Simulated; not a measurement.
```sh
dft run in.yaml --threads 2 --pin off --events-out ev --progress --plain --max-ram 4352MiB
```

```yaml
crystal:
  periodic: [false, false, false]
  atoms:
    - {symbol: C, position_ang: [-1.610606, 0.386157, -0.571467]}
    - {symbol: Si, position_ang: [0.123814, 0.568172, -0.264020]}
    - {symbol: C, position_ang: [0.915184, -0.852889, 0.736130]}
    - {symbol: H, position_ang: [-1.983521, -0.429785, -1.193497]}
    - {symbol: H, position_ang: [-2.231661, 1.280785, -0.621736]}
    - {symbol: H, position_ang: [0.409172, 1.836952, 0.512089]}
    - {symbol: H, position_ang: [1.179794, 0.664149, -1.389109]}
    - {symbol: H, position_ang: [0.750989, -1.802598, 0.213553]}
    - {symbol: H, position_ang: [0.449676, -0.935248, 1.723000]}
    - {symbol: H, position_ang: [1.997156, -0.715695, 0.855057]}
basis:
  gaussian: {orbitals: "def2-TZVPPD.json"}
total_charge: -1
hamiltonian: {xc: r2scan, dispersion: d4}
```

Describe the molecule in this file.

Formula C2H7Si(-). Coordination, clear cases only: 1 Si tetrahedral; 1 C tetrahedral.

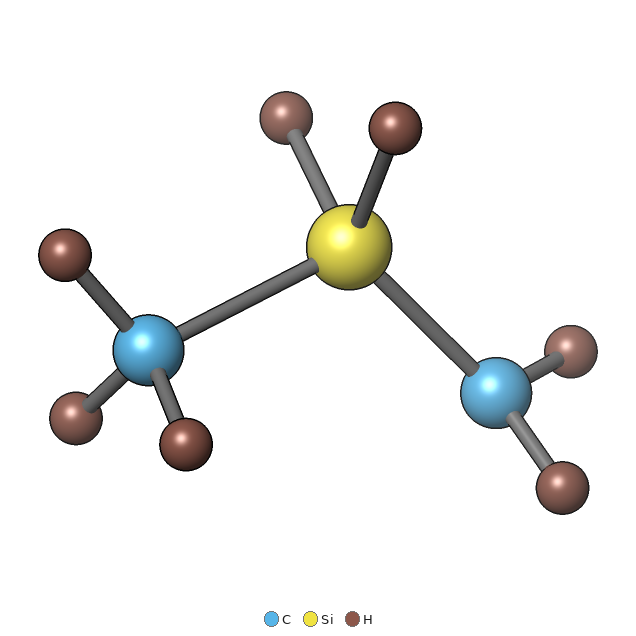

Time and hardware: a run of the r2SCAN-D4/def2-TZVPPD calculation behind this (10 atoms in its input) took 6 s (wall time) on 2 threads of Intel Xeon Platinum 8259CL. The host was shared with other jobs. The program was a development build.
